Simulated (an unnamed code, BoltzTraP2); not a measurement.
# Carriers in Cu3SeCl (invented, antiperovskite type)

Aim: where do the bands of Cu3SeCl (invented, antiperovskite type) have their extrema, how heavy are electrons and holes, and what Seebeck coefficient follows?

Method: DFT PBEsol, scalar-relativistic, plane waves, PAW, in the unnamed code.

**1. The structure**

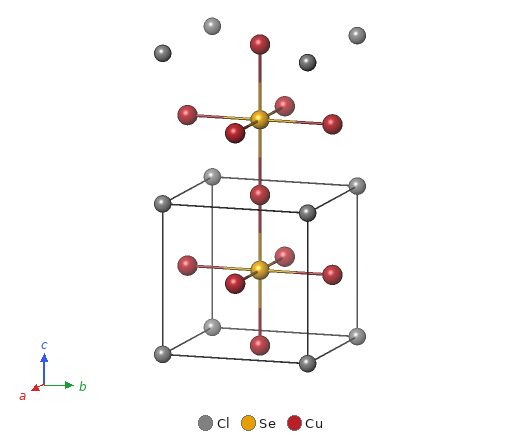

Start, viewed slightly off an axis; chlorine grey, selenium orange, copper red. 1×1×2 cells are drawn. Some periodic images of atoms are drawn too.

**2. A first look on a coarse mesh**

A cheap first run: it tells metal from semiconductor and sets the mesh and the occupations of what follows.

Input file input.yaml:

```yaml
crystal:
  lattice:
    - [5.5, 0.0, 0.0]
    - [0.0, 5.5, 0.0]
    - [0.0, 0.0, 5.5]
  atoms:
    - { symbol: Cl, position: [0.0, 0.0, 0.0] }
    - { symbol: Se, position: [0.5, 0.5, 0.5] }
    - { symbol: Cu, position: [0.5, 0.5, 0.0] }
    - { symbol: Cu, position: [0.5, 0.0, 0.5] }
    - { symbol: Cu, position: [0.0, 0.5, 0.5] }
kpoints:
  mp_grid: { grid: [4, 4, 4] }
hamiltonian:
  xc: pbesol
scf:
  occupations: { method: gaussian, width: 0.1 }
output:
  forces: true
  stress: true
  eigenvalues: true
```

Started as:

```sh
> dft run input.yaml --threads 4 --pin off --max-ram 9216MiB --backend cpu --events-out ev --progress --plain --runs-dir out
```

Numbers of over 12 decimals in the logs are rounded to 6 here.

What it wrote:

```text
Engine: dft, x86_64-unknown-linux-gnu
Pseudopotentials: kind: paw
Pseudopotential: Cl, paw, valence charge 7, recommended cutoff 420 eV (normal), Cl.paw
Pseudopotential: Se, paw, valence charge 16, recommended cutoff 420 eV (normal), Se.paw
Pseudopotential: Cu, paw, valence charge 19, recommended cutoff 420 eV (normal), Cu.paw
Functional definition: PBEsol
  exchange = pbesol_x
  correlation = pbesol_c
Crystal: 5 atoms, lattice volume = 166.375 Å³
Basis set: ecut = 420 eV, 3239 PW (Γ), exchange–correlation on 80×80×80 points (8 copies of the dense FFT grid, shifted against one another)
Bands: 48, of which v1, the nominal top of the filled ones, is band 40 counted from 1 (39 counted from 0)
Symmetry: 48 space group operations
Space group: Pm-3m (ITA 221), of the structure as read, at distance tolerance 5.5e-5 Å
k-points: 10 of 64
Non-local potential: Cl, projectors of the file, l = 0: 2, l = 1: 2, l = 2: 2
Non-local potential: Se, projectors of the file, l = 0: 2, l = 1: 2, l = 2: 3, l = 3: 1
Non-local potential: Cu, projectors of the file, l = 0: 3, l = 1: 2, l = 2: 3, l = 3: 1
PAW form: soft (Blöchl's): semilocal exchange-correlation on the pseudo side does not see the compensation charge
PAW frozen core: Cl, regenerated for the run's functional, and the local potential with it (the file was generated under x = pbe(κ = 0.804, μ = 0.219515), c = pbe(β = 0.066725))
PAW frozen core: Se, regenerated for the run's functional, and the local potential with it (the file was generated under x = pbe(κ = 0.804, μ = 0.219515), c = pbe(β = 0.066725))
PAW frozen core: Cu, regenerated for the run's functional, and the local potential with it (the file was generated under x = pbe(κ = 0.804, μ = 0.219515), c = pbe(β = 0.066725))
PAW one-centre angular grid: Cl, 110 points (default); XC on 64 Gauss nodes
PAW one-centre angular grid: Se, 590 points (default); XC on 64 Gauss nodes
PAW one-centre angular grid: Cu, 590 points (default); XC on 64 Gauss nodes
Initial density: superposition of atomic densities (neutral atoms: chi_scale 0, normalization atom), corrected by the library's trained network
Initial wavefunctions: pseudopotential atomic-orbital guess
Functional: x = pbesol(κ = 0.804, μ = 0.123457), c = pbesol(β = 0.046)
SCF iter   1: F=—  HF=-26246.606061 eV  |F-HF|=—  |Δ(HF+E_count)|=         —  Δρ=6.17e-3  dr2=8.62e-2  ethr=1.77e-3  ⟨swp⟩=7.2  Hψ=1819  notcnv=0  defer=2
preconditioner: auto → Resta (q_TF=auto, 2.415 Å⁻¹)  ε∞=10.7  [insulator: Δε(μ)=0.737 eV  Ē_g=6.265 eV  σ=0.100 eV  W_gap=0.89  n_scr=32 (ndim 8)  ℏωp=19.5 eV  f_vac=0.260  D(μ)=0.90/eV (n_scr^D=0)  ε∞_Penn≈10.7]
SCF iter   2: F=—  HF=-26246.588663 eV  |F-HF|=—  |Δ(HF+E_count)|=   1.74e-2  Δρ=2.78e-3  dr2=1.68e-2  ethr=1.08e-4  ⟨swp⟩=2.1  Hψ=759  notcnv=0  defer=3
SCF iter   3: F=—  HF=-26246.586892 eV  |F-HF|=—  |Δ(HF+E_count)|=   1.77e-3  Δρ=2.91e-3  dr2=7.47e-3  ethr=2.10e-5  ⟨swp⟩=2.2  Hψ=694  notcnv=0  defer=1
automatic band count: iteration 3 solves 47 bands in place of 48: the levels show a gap, and the empty bands left out lie too high to hold charge; the band table lists the bands solved (type scf.n_extra_bands for more)
SCF iter   4: F=—  HF=-26246.585167 eV  |F-HF|=—  |Δ(HF+E_count)|=   1.73e-3  Δρ=5.68e-4  dr2=6.08e-4  ethr=9.34e-6  ⟨swp⟩=2.0  Hψ=631  notcnv=0  defer=1
SCF iter   5: F=—  HF=-26246.585251 eV  |F-HF|=—  |Δ(HF+E_count)|=   8.40e-5  Δρ=1.27e-4  dr2=4.72e-5  ethr=7.60e-7  ⟨swp⟩=2.0  Hψ=620  notcnv=0  defer=1
SCF iter   6: F=—  HF=-26246.585317 eV  |F-HF|=—  |Δ(HF+E_count)|=   6.67e-5  Δρ=4.67e-5  dr2=5.13e-6  ethr=5.89e-8  ⟨swp⟩=2.0  Hψ=699  notcnv=0  defer=1
SCF iter   7: F=—  HF=-26246.585325 eV  |F-HF|=—  |Δ(HF+E_count)|=   7.86e-6  Δρ=1.98e-5  dr2=9.68e-7  ethr=6.41e-9  ⟨swp⟩=2.0  Hψ=723  notcnv=0  defer=1
SCF iter   8: F=—  HF=-26246.585327 eV  |F-HF|=—  |Δ(HF+E_count)|=   2.08e-6  Δρ=6.43e-6  dr2=1.23e-7  ethr=1.21e-9  ⟨swp⟩=2.0  Hψ=738  notcnv=0  defer=1
SCF iter   9: F=-26246.585328 eV  HF=-26246.585328 eV  |F-HF|=1.43e-8  |Δ(HF+E_count)|=   1.41e-7  Δρ=2.02e-6  dr2=1.66e-8  ethr=1.25e-10  ⟨swp⟩=8.3  Hψ=1709  notcnv=0
SCF 1 converged in 9 iterations: F = -26246.585328 eV  dr2 = 1.66e-8
  greatest PAW one-centre occupation: 1.000 electrons in one spin orbital (limit 2), on the Cu atom at site 4 (counted from 0), in its partial waves of l = 1
SCF converged after 9 iterations
Free energy (F): -26246.585328 eV
Harris-Foulkes:  -26246.585328 eV  (|F-HF|=1.43e-8)
Internal energy: -26246.581183 eV  (E = F + TS)
E sigma→0 (E₀):  -26246.583255 eV
Entropy (-TS):   -0.004145 eV (-0.829 meV/atom)
Fermi energy:    2.169914 eV
--- Per-component energies (eV) ---
  E_band       = -2276.814425
  E_kinetic    = 1167.300603
  E_local      = -22277.008270  (includes V_loc(G=0)·N_el)
  E_nonlocal   = 680.924858
  E_hartree    = 9966.484356
  E_xc         = -455.034712
  E_vxc        = -537.107937  (∫ρ·V_xc dr)
  E_paw        = -7451.236264  (= ΣΔE_a)
  E_vpaw       = -1243.898271  (= ΣTr[D̂ρ^β])
  E_aug_tail   = 0.000339  (compensation charges beyond the density's cutoff)
  E_ewald      = -7879.717582
  E_core_change = 1.705489  (= ΣΔE_core)
  E_smearing   = -0.004145  (= −TS)
  E_closure    = 0.000000  (closes the sum)
  Σ components = -26246.585328   (vs F -26246.585328, Δ=0.00e0)
--- Forces (eV/Å), atoms counted from 1 ---
  atom   1  Cl    -0.00000000    -0.00000000    -0.00000000
  atom   2  Se     0.00000000    -0.00000000    -0.00000000
  atom   3  Cu     0.00000000    -0.00000000     0.00000000
  atom   4  Cu     0.00000000    -0.00000000     0.00000000
  atom   5  Cu     0.00000000     0.00000000     0.00000000
  max |Σ_I F_I| component: 4.35e-28 eV/Å
--- Stress (GPa, compression-positive) ---
       -9.547461       0.000000       0.000000
        0.000000      -9.547461       0.000000
        0.000000       0.000000      -9.547461
  P = ⅓ Tr σ = -9.5475 GPa (-95.475 kbar)
--- Band table (eV; the first three rows and the last of 10) ---
  k-point 0: bands = [... 36 lower, 1.5549, 1.5549, 1.5549, 1.6145, 2.1380, 3.5668, 3.5668, 8.5216, ... 3 higher]
  k-point 1: bands = [... 36 lower, 1.5834, 1.5931, 1.6307, 1.6307, 2.8392, 3.6373, 4.3957, 7.9367, ... 3 higher]
  k-point 2: bands = [... 36 lower, 1.6316, 1.6316, 1.7000, 1.7000, 3.2453, 3.7189, 5.6715, 7.5108, ... 3 higher]
  k-point 9: bands = [... 36 lower, 1.5804, 1.9440, 1.9440, 1.9440, 5.8524, 5.8524, 5.8524, 6.2721, ... 3 higher]
```

The job ended after 1.7 s (4 threads of Intel Xeon Platinum 8375C at 2.90GHz (Ice Lake), shared host; peak memory 0.58 GiB; 5.5 s of CPU time).

Numbers from this step:

```
free energy                  : -26246.5853 eV
energy at zero smearing      : -26246.5833 eV
smearing term TS             : 0.004145 eV
pressure                     : -9.547 GPa
energy per atom              : -5249.3167 eV
volume per atom              : 33.28 Å³
gap on the ground-state mesh : 0.07207 eV, by band count; the smearing spans it, so the run counts as metallic
```

The cell starts stretched (-9.5 GPa), and the mesh shows a gap of 0.07 eV.

**3. Rough relaxation**

The start is far from rest, so a rough relaxation on the coarse mesh comes first.

Edit input.yaml of step 2 so:

```diff
@@ -21 +21,6 @@
   eigenvalues: true
+relax:
+  adjacent_minimum: "off"
+  f_tol: 0.05
+  max_steps: 80
+  cell: { stress_tol: 0.5 }
```

What it wrote:

```text
[...]
Crystal: 5 atoms, lattice volume = 166.375 Å³
Basis set: ecut = 420 eV, 3239 PW (Γ), exchange–correlation on 80×80×80 points (8 copies of the dense FFT grid, shifted against one another)
Bands: 48, of which v1, the nominal top of the filled ones, is band 40 counted from 1 (39 counted from 0)
Symmetry: 48 space group operations
[...]
k-points: 10 of 64
[...]
SCF iter   1: F=—  HF=-26246.606061 eV  |F-HF|=—  |Δ(HF+E_count)|=         —  Δρ=6.17e-3  dr2=8.62e-2  ethr=1.77e-3  ⟨swp⟩=7.2  Hψ=1819  notcnv=0  defer=2
[...]
SCF iter   9: F=-26246.585328 eV  HF=-26246.585328 eV  |F-HF|=1.45e-8  |Δ(HF+E_count)|=   1.44e-7  Δρ=2.01e-6  dr2=1.68e-8  ethr=1.25e-10  ⟨swp⟩=9.2  Hψ=1791  notcnv=0
SCF 1 converged in 9 iterations: F = -26246.585328 eV  dr2 = 1.68e-8
[...]
relax step   1: F+E_penalty+E_count = -26246.58532756 eV  Δ(F+E_penalty+E_count) = +0.000e0 eV  max|allowed force component| = 8.370e-29 eV/Å  Δτ_max = 0.0000 Å  P = -9.547 GPa  Ω = 166.375 Å³  (9 SCF iters, dr2 threshold 1.00e-7 eV, accepted)
Crystal: 5 atoms, lattice volume = 143.210 Å³
Basis set: ecut = 420 eV, 2801 PW (Γ), exchange–correlation on 80×80×80 points (8 copies of the dense FFT grid, shifted against one another)
[...]
iter 1 solved again at ethr=9.06e-5 eV; its pass at ethr=3.10e-3 eV (dr2=7.25e-2 eV) is discarded
[...]
SCF iter   8: F=-26248.036344 eV  HF=-26248.036343 eV  |F-HF|=3.17e-7  |Δ(HF+E_count)|=   1.43e-7  Δρ=2.08e-5  dr2=4.28e-7  ethr=6.25e-10  ⟨swp⟩=7.6  Hψ=1968  notcnv=0
SCF 2 converged in 8 iterations: F = -26248.036344 eV  dr2 = 4.28e-7
[...]
relax step   2: F+E_penalty+E_count = -26248.03634365 eV  Δ(F+E_penalty+E_count) = -1.451e0 eV  max|allowed force component| = 1.010e-28 eV/Å  Δτ_max = 0.0000 Å  P = -10.324 GPa  Ω = 143.210 Å³  energy of the carried Pulay correction = +5.194e-3 eV  (8 SCF iters, dr2 threshold 5.00e-7 eV, accepted)
Crystal: 5 atoms, lattice volume = 122.301 Å³
Basis set: ecut = 420 eV, 2373 PW (Γ), exchange–correlation on 80×80×80 points (8 copies of the dense FFT grid, shifted against one another)
[...]
SCF iter   9: F=-26249.369017 eV  HF=-26249.369017 eV  |F-HF|=1.61e-8  |Δ(HF+E_count)|=   1.16e-7  Δρ=6.62e-6  dr2=4.19e-8  ethr=6.25e-10  ⟨swp⟩=7.7  Hψ=1948  notcnv=0
SCF 3 converged in 9 iterations: F = -26249.369017 eV  dr2 = 4.19e-8
relax step   3: F+E_penalty+E_count = -26249.36901740 eV  Δ(F+E_penalty+E_count) = -1.333e0 eV  max|allowed force component| = 2.209e-29 eV/Å  Δτ_max = 0.0000 Å  P = -9.646 GPa  Ω = 122.301 Å³  energy of the carried Pulay correction = +1.060e-2 eV  (9 SCF iters, dr2 threshold 5.00e-7 eV, accepted)
[...]
relax step   4: F+E_penalty+E_count = -26250.31725679 eV  Δ(F+E_penalty+E_count) = -9.482e-1 eV  max|allowed force component| = 3.875e-29 eV/Å  Δτ_max = 0.0000 Å  P = -5.544 GPa  Ω = 103.533 Å³  energy of the carried Pulay correction = +1.617e-2 eV  (8 SCF iters, dr2 threshold 5.00e-7 eV, accepted)
[...]
relax step   5: F+E_penalty+E_count = -26250.39319419 eV  Δ(F+E_penalty+E_count) = -7.594e-2 eV  max|allowed force component| = 1.419e-29 eV/Å  Δτ_max = 0.0000 Å  P = +6.262 GPa  Ω = 86.791 Å³  energy of the carried Pulay correction = +2.181e-2 eV  (9 SCF iters, dr2 threshold 5.00e-7 eV, accepted)
[...]
relax step   6: F+E_penalty+E_count = -26250.50753498 eV  Δ(F+E_penalty+E_count) = -1.143e-1 eV  max|allowed force component| = 3.336e-29 eV/Å  Δτ_max = 0.0000 Å  P = -1.026 GPa  Ω = 94.934 Å³  energy of the carried Pulay correction = +1.898e-2 eV  (8 SCF iters, dr2 threshold 5.00e-7 eV, accepted)
[...]
relax step   7: F+E_penalty+E_count = -26250.51265648 eV  Δ(F+E_penalty+E_count) = -5.121e-3 eV  max|allowed force component| = 1.246e-29 eV/Å  Δτ_max = 0.0000 Å  P = -0.040 GPa  Ω = 93.554 Å³  energy of the carried Pulay correction = +1.945e-2 eV  (6 SCF iters, dr2 threshold 5.00e-7 eV, accepted)
Basis set: ecut = 420 eV, 1839 PW (Γ), exchange–correlation on 64×64×64 points (8 copies of the dense FFT grid, shifted against one another)
[...]
SCF iter   7: F=-26250.502286 eV  HF=-26250.502286 eV  |F-HF|=4.62e-10  |Δ(HF+E_count)|=   1.66e-8  Δρ=8.21e-7  dr2=7.33e-10  ethr=6.25e-12  ⟨swp⟩=4.0  Hψ=1584  notcnv=0
SCF 8 converged in 7 iterations: F = -26250.502286 eV  dr2 = 7.33e-10
relax step   8: F+E_penalty+E_count = -26250.50228625 eV  Δ(F+E_penalty+E_count) = +1.037e-2 eV  max|allowed force component| = 3.734e-29 eV/Å  Δτ_max = 0.0000 Å  P = -0.089 GPa  Ω = 93.554 Å³  stress off target by 8.86e-2 GPa  SCF on the basis re-selected at this cell (its energy is not comparable with the rows above)  (7 SCF iters)
basis re-selected at this cell: Δ(F+E_penalty+E_count) = +1.037e-2 eV, ΔP = -0.049 GPa vs the last step (what re-selecting the basis moved, of the pressure what is left beyond the Pulay correction that the steps carried, after the strain that the cell walked since its last selection, with what the two solves' SCF thresholds leave and, on support functions, any second-order correction that the steps lacked; it is no measure of the basis error at this ecutwfc). The dense FFT grid was sized anew with the basis: this SCF ran on 32×32×32 points, the steps before it on 40×40×40, so part of this shift can come from that change (see relax.cell in the input reference). [rest of the remark cut]
SCF converged after 7 iterations
Free energy (F): -26250.502286 eV
[...]
Internal energy: -26250.502286 eV  (E = F + TS)
E sigma→0 (E₀):  -26250.502286 eV
Fermi energy:    9.310082 eV
[...]
--- Stress (GPa, compression-positive) ---
       -0.088618       0.000000      -0.000000
        0.000000      -0.088618       0.000000
       -0.000000       0.000000      -0.088618
  P = ⅓ Tr σ = -0.0886 GPa (-0.886 kbar)
--- Band table (eV; the first three rows and the last of 10) ---
  k-point 0: bands = [... 36 lower, 7.2603, 7.2603, 7.2603, 7.4666, 10.0675, 10.5671, 10.5671, 16.9538, ... 4 higher]
  k-point 1: bands = [... 36 lower, 7.3984, 7.4518, 7.4518, 7.4840, 10.7684, 10.7977, 12.0582, 14.8679, ... 4 higher]
  k-point 2: bands = [... 36 lower, 7.5279, 7.6144, 7.6144, 7.6745, 11.0831, 11.4095, 13.6262, 14.1581, ... 4 higher]
  k-point 9: bands = [... 36 lower, 7.3545, 8.1941, 8.1941, 8.1941, 12.4638, 12.4638, 12.4638, 15.7647, ... 4 higher]
--- Relaxed structure (7 steps of the walk, 7 accepted, 1 SCFs on fresh bases) ---
  F+E_penalty+E_count = -26250.50228625 eV   max|allowed force component| = 3.734e-29 eV/Å   (the final SCF, on the basis selected at the relaxed cell)
  cell:  # Å, volume = 93.5538 Å³
    - [4.539630, 0, 0]
    - [0, 4.539630, 0]
    - [0, 0, 4.539630]
  atoms:
    - { symbol: Cl, position: [0, 0, 0] }
    - { symbol: Se, position: [0.5, 0.5, 0.500000] }
    - { symbol: Cu, position: [0.5, 0.5, 0] }
    - { symbol: Cu, position: [0.5, 0, 0.500000] }
    - { symbol: Cu, position: [0, 0.5, 0.500000] }
```

The job ended after 14 s (4 threads; peak memory 0.61 GiB).

The steps of the relaxation:

```
step  energy less that of the first step (eV)  largest force component (eV/Å)  pressure (GPa)  volume (Å³)
   1                                   0.0000                          0.0000           -9.55       166.38
   2                                  -1.4510                          0.0000          -10.32       143.21
   3                                  -2.7837                          0.0000           -9.65       122.30
   4                                  -3.7319                          0.0000           -5.54       103.53
   5                                  -3.8079                          0.0000            6.26        86.79
   6                                  -3.9222                          0.0000           -1.03        94.93
   7                                  -3.9273                          0.0000           -0.04        93.55
  8*                                  -3.9170                          0.0000           -0.09        93.55
```

Relaxation steps marked * repeat the geometry before them on a plane-wave basis chosen anew for their cell, so energy and pressure can jump there.

The run keeps the 48 symmetry operations that it works with, so distortions that break them were not tested.

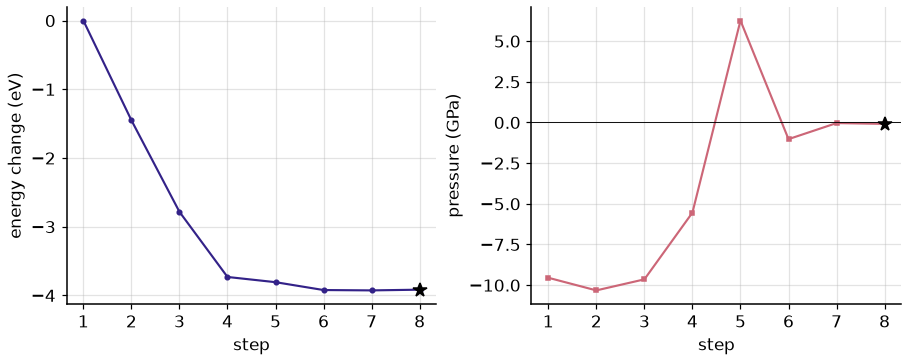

Energy and pressure along the relaxation. Stars mark steps on a basis chosen anew.

```
     cell as run  before  after   change
           a (Å)   5.500  4.540  -17.5 %
           b (Å)   5.500  4.540  -17.5 %
           c (Å)   5.500  4.540  -17.5 %
volume (Å³/atom)   33.28  18.71  -43.8 %
```

This step gave:

- free energy: -26250.5023 eV
- pressure: -0.08862 GPa
- energy per atom: -5250.1005 eV
- volume per atom: 18.71 Å³
- VBM k: 0, -0.5, -0.5
- CBM k: 0, -0.5, -0.5
- gap on the ground-state mesh: 1.508 eV
- direct gap on the ground-state mesh: 1.508 eV

The relaxation ends with a pressure of -0.09 GPa.

[end of part 1 of 4]

[Launcher and loader lines and one remark on files are left out of these logs.]

[Logs are printed without paths, hosts, clocks, repeated set-up lines and the standing remarks that a program may print on its own settings, such as how far it seeks lower states.]

[Hosts, paths, dates, database ids (printed as entryN), source tags and the programs' standing remarks are cut or masked in the printed files.]
